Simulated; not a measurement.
**ZrH₂SF₄: geometry relaxation (part 1 of 2)**

The run: geometry relaxation of ZrH₂SF₄. Method and program: RKS PBE0-D4/def2-SVP.

The input holds or restrains some coordinates. It belongs to a series of runs on one base structure; here: pulled along the bonds that form and break, towards end B. Figures and captions count atoms from 1; the log counts them from 0 in places.

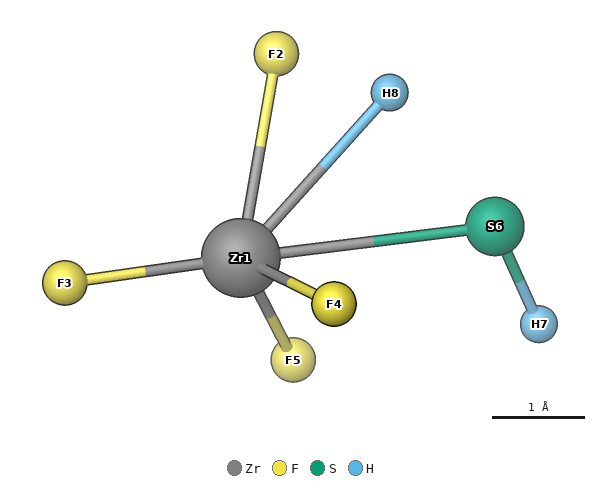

Fig. 1: The structure as given in the input (ball-and-stick view, seen at a tilt; atoms are numbered from 1 in the order of the input). Sticks mark near contacts.

### Input file
```yaml
crystal:
  periodic: [false, false, false]
  atoms:
    - { symbol: Zr, position_ang: [0.0, 0.0, 0.0] }
    - { symbol: F, position_ang: [0.0, 0.0, 2.33] }
    - { symbol: F, position_ang: [1.8671, 0.0, -0.6593] }
    - { symbol: F, position_ang: [-0.9326, 1.6157, -0.6593] }
    - { symbol: F, position_ang: [-0.9326, -1.6157, -0.6593] }
    - { symbol: S, position_ang: [-2.7046, 0.0, 0.8987] }
    - { symbol: H, position_ang: [-3.4602, -0.8728, 0.1067] }
    - { symbol: H, position_ang: [-1.3065, 0.0, 2.1468] }
basis:
  gaussian: { orbitals: def2-SVP }
hamiltonian:
  xc: pbe0
  dispersion: d4
relax:
  f_tol: 0.15
  max_steps: 25
  restrain:
    - { distance: [0, 5], at: 2.55, k: 30.0 }
    - { distance: [7, 1], at: 0.92, k: 30.0 }
    - { distance: [0, 1], at: 3.18, k: 30.0 }
    - { distance: [7, 5], at: 2.6, k: 30.0 }
```

Command:
```bash
dft run input.yaml --threads 2 --pin off --max-ram 3072MiB --backend cpu --events-out ev --progress --plain --runs-dir out
```

### The program's output
```
The last accepted step is kept in [file] (removed where the run ends without a failure and the disk answers)
Engine: dft, x86_64-unknown-linux-gnu
Functional definition: PBE0
  parameter a = 0.25
  parameter kappa = 0.804
  parameter beta = 0.06672455060314922
  exchange = (1 - a)*pbe_x(kappa = kappa, mu = beta*pi^2/3) + a*exact_x
  correlation = pbe_c(beta = beta)
1191 factors; integrals over basis functions are off by at most 3.4e-4 eV
mean field evaluation 1: about -22986.8577 eV, gradient 6.8e1 eV
mean field evaluation 2: about -22894.3859 eV, gradient 2.5e2 eV
mean field evaluation 4: about -22994.9170 eV, gradient 1.7e1 eV
mean field evaluation 8: about -22995.4634 eV, gradient 3.7e-1 eV
mean field evaluation 16: about -22995.4637 eV, gradient 8.9e-5 eV
mean field -22995.46368703 eV, -845.0677036133 hartree, gradient 4.3e-5 eV, S^2 0.000000; 0 other end points of the search recorded, 0 dependent functions left out
the calculation of the forces begins
reference -22995.46374791 eV, -845.0677058504 hartree; 33, 33 occupied and 82, 82 virtual orbitals, 1191 factors
relax step   1: F+E_penalty+E_count = -22995.61970746 eV  Δ(F+E_penalty+E_count) = +0.000e0 eV  max|allowed force component| = 2.910e0 eV/Å  E_restraint = 22.48180468 eV  max|allowed force component, restraints' pulls added| = 2.861e1 eV/Å  Δτ_max = 0.0000 Å  (31 SCF iters, accepted)
  distance Zr 0 - S 5 = 2.8500 Å
  distance H 7 - F 1 = 1.3193 Å
  distance Zr 0 - F 1 = 2.3300 Å
  distance H 7 - S 5 = 1.8741 Å
these checks for a lower state are left out or cut short: starts, cluster_reference, orbital_swaps, neighbouring_geometries, increment
1191 factors; integrals over basis functions are off by at most 7.8e-4 eV
mean field -22995.64330027 eV, -845.0743042782 hartree, gradient 1.7e-5 eV, S^2 0.000000; 0 other end points of the search recorded, 0 dependent functions left out
[... from here on the field's lines of each further geometry are left out, up to the last ...]
relax step   2: F+E_penalty+E_count = -22995.79749889 eV  Δ(F+E_penalty+E_count) = -1.778e-1 eV  max|allowed force component| = 3.259e0 eV/Å  E_restraint = 8.77928263 eV  max|allowed force component, restraints' pulls added| = 1.815e1 eV/Å  Δτ_max = 0.1917 Å  (40 SCF iters, accepted)
relax step   3: F+E_penalty+E_count = -22995.92518592 eV  Δ(F+E_penalty+E_count) = -1.277e-1 eV  max|allowed force component| = 2.094e0 eV/Å  E_restraint = 1.98971103 eV  max|allowed force component, restraints' pulls added| = 7.270e0 eV/Å  Δτ_max = 0.1952 Å  (39 SCF iters, accepted)
relax step   4: F+E_penalty+E_count = -22996.55167170 eV  Δ(F+E_penalty+E_count) = -6.265e-1 eV  max|allowed force component| = 2.244e0 eV/Å  E_restraint = 0.11481699 eV  max|allowed force component, restraints' pulls added| = 2.564e0 eV/Å  Δτ_max = 0.1945 Å  (39 SCF iters, accepted)
relax step   5: F+E_penalty+E_count = -22997.08140686 eV  Δ(F+E_penalty+E_count) = -5.297e-1 eV  max|allowed force component| = 7.106e-1 eV/Å  E_restraint = 0.01595968 eV  max|allowed force component, restraints' pulls added| = 8.112e-1 eV/Å  Δτ_max = 0.1948 Å  (38 SCF iters, accepted)
relax step   6: F+E_penalty+E_count = -22997.43508928 eV  Δ(F+E_penalty+E_count) = -3.537e-1 eV  max|allowed force component| = 7.352e-1 eV/Å  E_restraint = 0.01567340 eV  max|allowed force component, restraints' pulls added| = 1.544e0 eV/Å  Δτ_max = 0.1938 Å  (38 SCF iters, accepted)
relax step   7: F+E_penalty+E_count = -22997.67395759 eV  Δ(F+E_penalty+E_count) = -2.389e-1 eV  max|allowed force component| = 6.277e-1 eV/Å  E_restraint = 0.00815887 eV  max|allowed force component, restraints' pulls added| = 1.022e0 eV/Å  Δτ_max = 0.1994 Å  (37 SCF iters, accepted)
relax step   8: F+E_penalty+E_count = -22997.81624353 eV  Δ(F+E_penalty+E_count) = -1.423e-1 eV  max|allowed force component| = 4.466e-1 eV/Å  E_restraint = 0.00491150 eV  max|allowed force component, restraints' pulls added| = 4.042e-1 eV/Å  Δτ_max = 0.2000 Å  (37 SCF iters, accepted)
relax step   9: F+E_penalty+E_count = -22997.86222296 eV  Δ(F+E_penalty+E_count) = -4.598e-2 eV  max|allowed force component| = 4.909e-1 eV/Å  E_restraint = 0.00498252 eV  max|allowed force component, restraints' pulls added| = 4.556e-1 eV/Å  Δτ_max = 0.2000 Å  (36 SCF iters, accepted)
relax step  10: F+E_penalty+E_count = -22997.87607593 eV  Δ(F+E_penalty+E_count) = -1.385e-2 eV  max|allowed force component| = 5.189e-1 eV/Å  E_restraint = 0.00505197 eV  max|allowed force component, restraints' pulls added| = 3.625e-1 eV/Å  Δτ_max = 0.0834 Å  (30 SCF iters, accepted)
relax step  11: F+E_penalty+E_count = -22997.84103245 eV  Δ(F+E_penalty+E_count) = +3.504e-2 eV  max|allowed force component| = 1.877e0 eV/Å  E_restraint = 0.04969954 eV  max|allowed force component, restraints' pulls added| = 3.300e0 eV/Å  Δτ_max = 0.1994 Å  (30 SCF iters, rejected (line search))
relax step  12: F+E_penalty+E_count = -22997.89681614 eV  Δ(F+E_penalty+E_count) = -2.074e-2 eV  max|allowed force component| = 5.218e-1 eV/Å  E_restraint = 0.00559976 eV  max|allowed force component, restraints' pulls added| = 4.541e-1 eV/Å  Δτ_max = 0.0997 Å  (29 SCF iters, accepted)
relax step  13: F+E_penalty+E_count = -22997.91820706 eV  Δ(F+E_penalty+E_count) = -2.139e-2 eV  max|allowed force component| = 5.386e-1 eV/Å  E_restraint = 0.00650808 eV  max|allowed force component, restraints' pulls added| = 6.071e-1 eV/Å  Δτ_max = 0.0973 Å  (29 SCF iters, accepted)
relax step  14: F+E_penalty+E_count = -22997.95114880 eV  Δ(F+E_penalty+E_count) = -3.294e-2 eV  max|allowed force component| = 5.459e-1 eV/Å  E_restraint = 0.00665719 eV  max|allowed force component, restraints' pulls added| = 6.144e-1 eV/Å  Δτ_max = 0.1438 Å  (31 SCF iters, accepted)
relax step  15: F+E_penalty+E_count = -22998.00425736 eV  Δ(F+E_penalty+E_count) = -5.311e-2 eV  max|allowed force component| = 5.260e-1 eV/Å  E_restraint = 0.00701032 eV  max|allowed force component, restraints' pulls added| = 2.694e-1 eV/Å  Δτ_max = 0.1993 Å  (36 SCF iters, accepted)
relax step  16: F+E_penalty+E_count = -22998.03309045 eV  Δ(F+E_penalty+E_count) = -2.883e-2 eV  max|allowed force component| = 5.067e-1 eV/Å  E_restraint = 0.00756525 eV  max|allowed force component, restraints' pulls added| = 1.396e-1 eV/Å  Δτ_max = 0.1998 Å  (36 SCF iters, accepted)
relax step  17: F+E_penalty+E_count = -22998.00318072 eV  Δ(F+E_penalty+E_count) = +2.991e-2 eV  max|allowed force component| = 1.123e0 eV/Å  E_restraint = 0.02656311 eV  max|allowed force component, restraints' pulls added| = 2.003e0 eV/Å  Δτ_max = 0.1946 Å  (30 SCF iters, rejected (line search))
relax step  18: F+E_penalty+E_count = -22998.03891712 eV  Δ(F+E_penalty+E_count) = -5.827e-3 eV  max|allowed force component| = 6.236e-1 eV/Å  E_restraint = 0.01381166 eV  max|allowed force component, restraints' pulls added| = 9.064e-1 eV/Å  Δτ_max = 0.0933 Å  (30 SCF iters, rejected (line search))
relax step  19: F+E_penalty+E_count = -22998.03935285 eV  Δ(F+E_penalty+E_count) = -6.262e-3 eV  max|allowed force component| = 5.958e-1 eV/Å  E_restraint = 0.00934333 eV  max|allowed force component, restraints' pulls added| = 2.984e-1 eV/Å  Δτ_max = 0.0450 Å  (32 SCF iters, accepted)
relax step  20: F+E_penalty+E_count = -22998.04337170 eV  Δ(F+E_penalty+E_count) = -4.019e-3 eV  max|allowed force component| = 6.111e-1 eV/Å  E_restraint = 0.00889056 eV  max|allowed force component, restraints' pulls added| = 1.828e-1 eV/Å  Δτ_max = 0.0998 Å  (30 SCF iters, accepted)
relax step  21: F+E_penalty+E_count = -22998.04476775 eV  Δ(F+E_penalty+E_count) = -1.396e-3 eV  max|allowed force component| = 5.641e-1 eV/Å  E_restraint = 0.00963724 eV  max|allowed force component, restraints' pulls added| = 4.715e-1 eV/Å  Δτ_max = 0.0996 Å  (30 SCF iters, accepted)
the calculation of the forces begins
reference -22997.89791296 eV, -845.1571597661 hartree; 33, 33 occupied and 82, 82 virtual orbitals, 1191 factors
relax step  22: F+E_penalty+E_count = -22998.04793037 eV  Δ(F+E_penalty+E_count) = -3.163e-3 eV  max|allowed force component| = 6.502e-1 eV/Å  E_restraint = 0.00785332 eV  max|allowed force component, restraints' pulls added| = 4.770e-2 eV/Å  Δτ_max = 0.0594 Å  (32 SCF iters, accepted)
  distance Zr 0 - S 5 = 2.5323 Å
  distance H 7 - F 1 = 0.9268 Å
  distance Zr 0 - F 1 = 3.1685 Å
  distance H 7 - S 5 = 2.5944 Å
1191 factors; integrals over basis functions are off by at most 1.2e-3 eV
mean field evaluation 192: about -22997.8979 eV, gradient 1.8e-4 eV
```

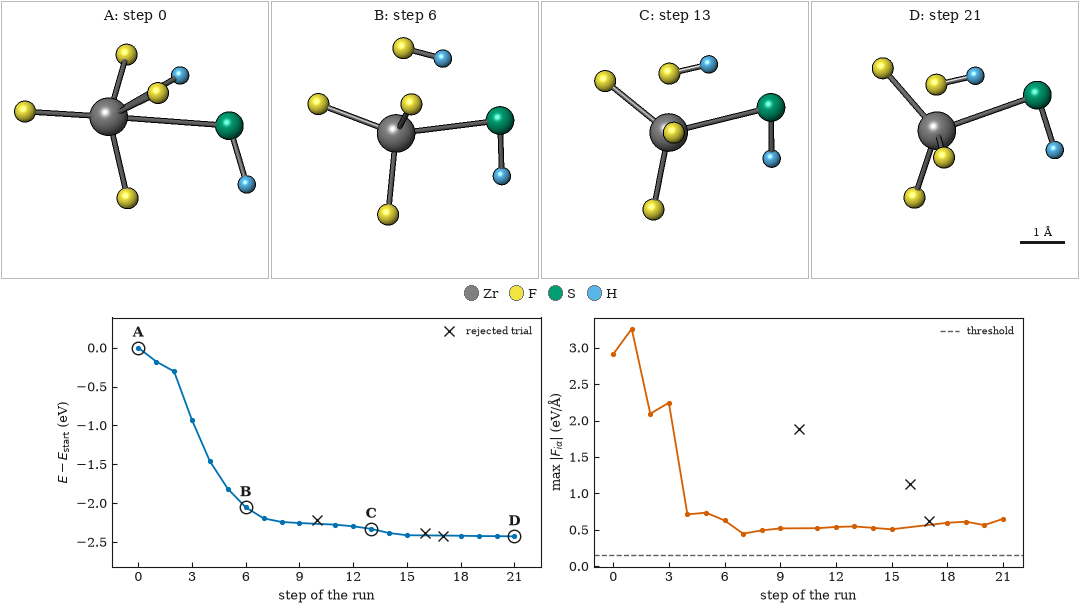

Fig. 2: Frames of the restrained relaxation (ball-and-stick view, seen at a tilt) above the curves, on which the letters mark them (the first geometry is step 0 here and step 1 in the log).

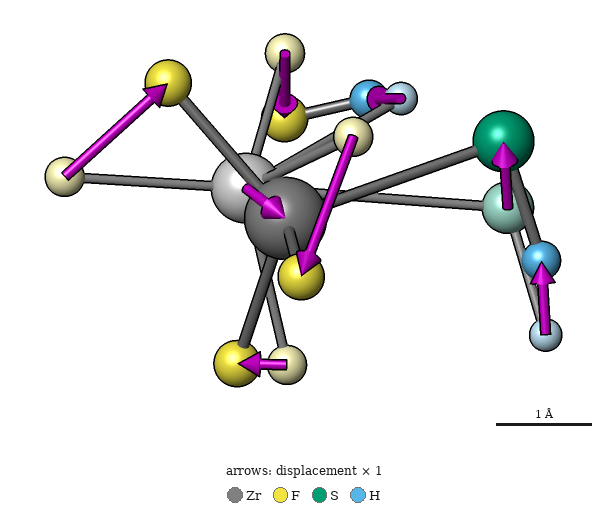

Fig. 3: Start (faint) and end (solid) with the displacements as pink arrows, at true length (ball-and-stick view, seen at a tilt). The two geometries are laid on each other by the best rigid fit. Over 21 geometry steps the energy falls by 2.428 eV. Largest force component: 2.9 eV/Å at the start, 0.65 eV/Å at the end. The line search rejected the trial steps at points 10, 16, 17 (counted from 0) and went back. The atom that moves furthest after the best rigid fit is F4 (1.71 Å). By element the largest moves are F 1.71 Å, S 0.82 Å, H 0.81 Å, Zr 0.68 Å. Distances before and after: Zr1–F2 2.330 → 3.168 Å, Zr1–H8 2.513 → 3.218 Å, F2–H8 1.319 → 0.927 Å, Zr1–S6 2.850 → 2.532 Å. New bonds form: F2–H8 (1.32 → 0.93 Å). Bonds break: Zr1–F2 (2.33 → 3.17 Å). Among the angles that change: F3–Zr1–S6 178.9° → 111.0°, F5–Zr1–S6 70.0° → 111.1°, F4–Zr1–S6 70.0° → 106.6°. (Atoms are counted from 1 in the order of the input.)

```
mean field -22997.89785035 eV, -845.1571574655 hartree, gradient 1.3e-5 eV, S^2 0.000000; 1 other end points of the search recorded, 0 dependent functions left out
the calculation of the forces begins
reference -22997.89791296 eV, -845.1571597661 hartree; 33, 33 occupied and 82, 82 virtual orbitals, 1191 factors
Total energy: -22998.04799298 eV, -845.1626751051 hartree
Atom 0 at    -0.496988     0.191281    -0.436790 Å, force    -0.406516    -0.049941     0.650234 eV/Å
Atom 1 at    -0.157117    -1.091327     2.440466 Å, force     0.155070     0.046444    -0.356005 eV/Å
Atom 2 at     1.061211     1.024403     0.224699 Å, force     0.023367     0.016206     0.017538 eV/Å
Atom 3 at    -0.849191     0.988238    -2.108283 Å, force    -0.012874     0.010144    -0.026124 eV/Å
Atom 4 at    -0.375132    -1.656623    -0.807221 Å, force    -0.001431    -0.013375    -0.000929 eV/Å
Atom 5 at    -2.491531     0.696133     1.039481 Å, force     0.535299    -0.147101    -0.212921 eV/Å
Atom 6 at    -3.192424    -0.342613     0.527997 Å, force    -0.024558    -0.029837    -0.024693 eV/Å
Atom 7 at    -0.968228    -0.682292     2.623950 Å, force    -0.268357     0.167460    -0.047100 eV/Å
Dipole moment:    -0.293711    -0.062493     0.062127 e Å
```

### Trajectory as extended XYZ (Å, eV, eV/Å), 22 frames, from step=1 to step=22
```
8
Properties=species:S:1:pos:R:3:forces:R:3 step=1 energy=-22995.61971
Zr    0.0000    0.0000    0.0000   -2.9105   0.0485  -0.1842
F     0.0000    0.0000    2.3300   -1.8929   0.2095  -2.4678
F     1.8671    0.0000   -0.6593   -1.8448  -0.0092   0.7531
F    -0.9326    1.6157   -0.6593    2.2793  -1.6561   0.3348
F    -0.9326   -1.6157   -0.6593    2.0803   1.6006   0.2452
S    -2.7046    0.0000    0.8987    0.4793   1.1592   0.8032
H    -3.4602   -0.8728    0.1067    1.3102  -0.2376   1.1355
H    -1.3065    0.0000    2.1468    0.4992  -1.1149  -0.6196
8
Properties=species:S:1:pos:R:3:forces:R:3 step=2 energy=-22995.79750
Zr   -0.0955    0.0002   -0.1477   -1.1319  -0.1124   1.1362
F    -0.0507    0.0027    2.4930   -3.2589   0.0861  -2.3727
F     1.8379   -0.0001   -0.6505   -1.9325  -0.0067   0.6380
F    -0.9168    1.6159   -0.6673    1.3431   0.0566  -0.5789
F    -0.9192   -1.6162   -0.6681    1.1377   0.0074  -0.7109
S    -2.7208    0.0292    0.7815    0.7455   0.8987   0.9599
H    -3.4549   -0.8899    0.1078    0.6578  -0.5052   0.3867
H    -1.1493   -0.0146    2.2556    2.4391  -0.4245   0.5416
```

Run time: the PBE0-D4/def2-SVP relaxation behind this (8 atoms in its input) took 55 s (wall time) on 2 threads of Intel Xeon 6975P-C (Granite Rapids), with a peak memory of 0.29 GiB. The host was shared, so the time is rough. The program was a development build.
